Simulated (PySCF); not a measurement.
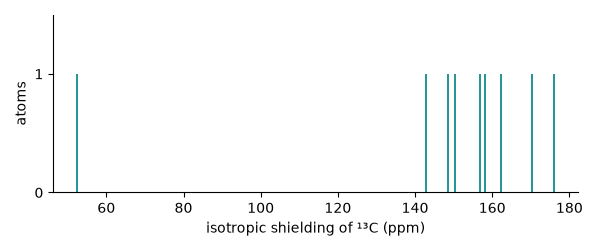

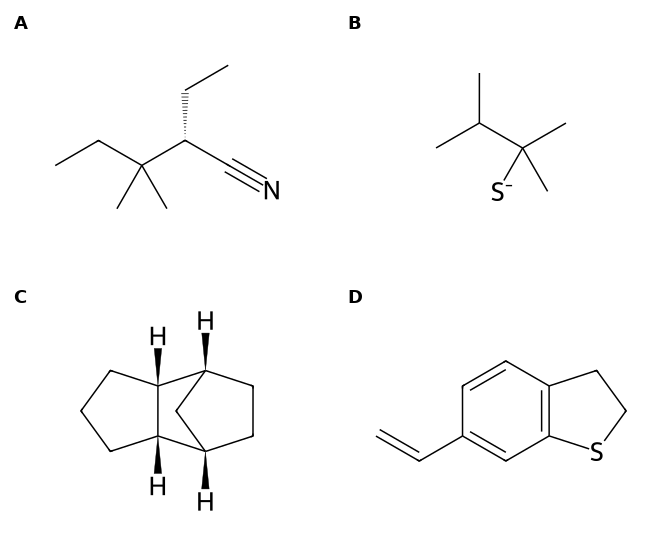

The sticks are computed shieldings of one of the molecules, for one fixed geometry (PBE0-D3(BJ)/def2-SVP) with near-equal lines merged to their mean. Low shielding means a high chemical shift. Method: GIAO PBE0/pcSseg-1 NMR shielding, non-relativistic, IEF-PCM chloroform (PySCF 2.14.0).

Match the spectrum to a structure.

A, `CC[C@H](C#N)C(C)(C)CC`. Its 9 C atoms give lines at 52.4, 142.8, 148.4, 150.5, 156.8, 158.2, 162.4, 170.3, 176.0 ppm.

Time and hardware: 4 timed runs behind this (PBE0/pcSseg-1 NMR shielding; inputs of 20 to 27 atoms) took 29 to 68 s of wall time each, on one thread (processor not recorded).
